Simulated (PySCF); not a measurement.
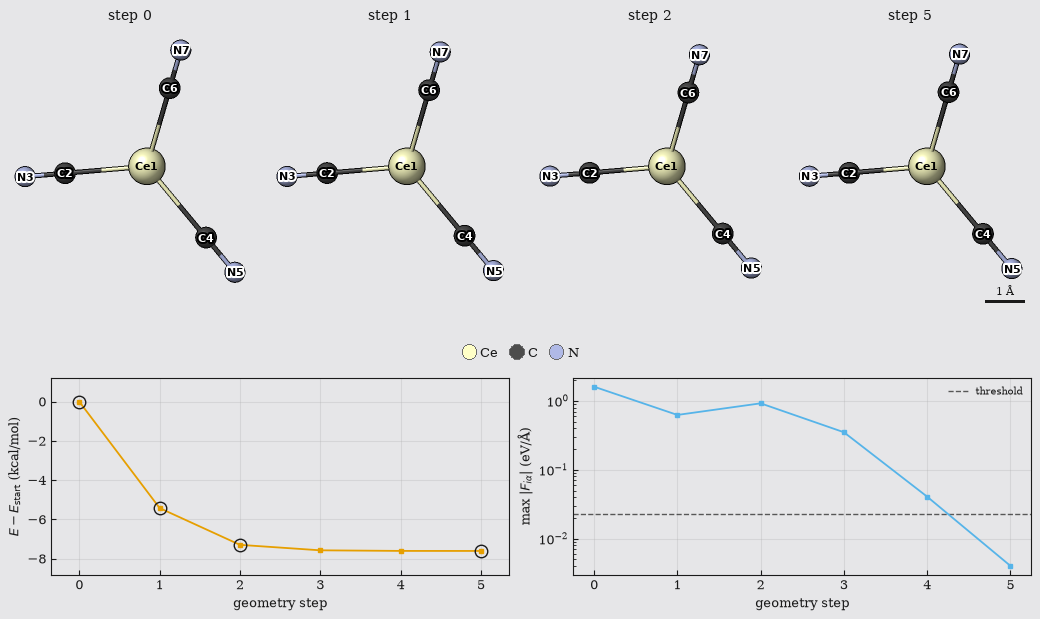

Frames of a relaxation of CeC3N3 (charge +1), marked on the history of the run. A ball-and-stick model, seen at a tilt.

These are results of PySCF 2.14.0, RKS PBE0, Ce lcecp-2-SVP with ECP46, C def2-SVP, N def2-SVP; non-relativistic Hamiltonian with scalar-relativistic core potentials; density fitting, not measurements.

Input file:
```
mol = gto.M(atom='''
Ce     0.00000     0.00000     0.00000
C      2.40111     0.00002    -0.00000
N      3.57114     0.00003    -0.00000
C     -1.20057     2.07941    -0.00000
N     -1.78560     3.09268    -0.00000
C     -1.20054    -2.07943     0.00000
N     -1.78554    -3.09271     0.00000''',
    basis={'Ce': 'lcecp-2-SVP', 'C': 'def2-SVP', 'N': 'def2-SVP'},
    ecp={'Ce': 'lcecp-2-SVP'},
    charge=1, spin=0)
mf = dft.RKS(mol, xc='PBE0')
mf.grids.atom_grid = (50, 194)  # f atoms: at least (60, 302), unpruned
mf = mf.density_fit()  # Ce AutoAux, C def2-universal-JKFIT, N def2-universal-JKFIT
mf.conv_tol = 1e-08; mf.max_cycle = 55
mf.kernel(dm0)
# quasi-Newton relaxation in Cartesian coordinates to a largest gradient under 0.00045 Eh/bohr, steps kept in the point group
```

Run as
```bash
OMP_NUM_THREADS=2 python run.py
```

Q: What happens along the run?

A: The largest moves after the best rigid fit, 0.12 Å, are those of C2, N3, C4, N5, C6 and N7. By element the largest moves are N 0.12 Å, C 0.12 Å. Ce stays in place. Some distances before and after: Ce1–C2 2.401 → 2.277 Å. The energy falls by 7.60 kcal/mol in 5 geometry steps. Largest force component: 1.6 eV/Å at the start, 0.004 eV/Å at the end. The run took 16 s on 2 threads of AMD EPYC 9B45 (Zen 5) (shared host), peak memory 0.92 GiB. From step 0 to 1: C atoms move most (0.06 Å), energy −5.42 kcal/mol. From step 1 to 2: N atoms move most (0.09 Å), energy −1.87 kcal/mol. From step 2 to 5: N atoms move most (0.02 Å), energy −0.31 kcal/mol.
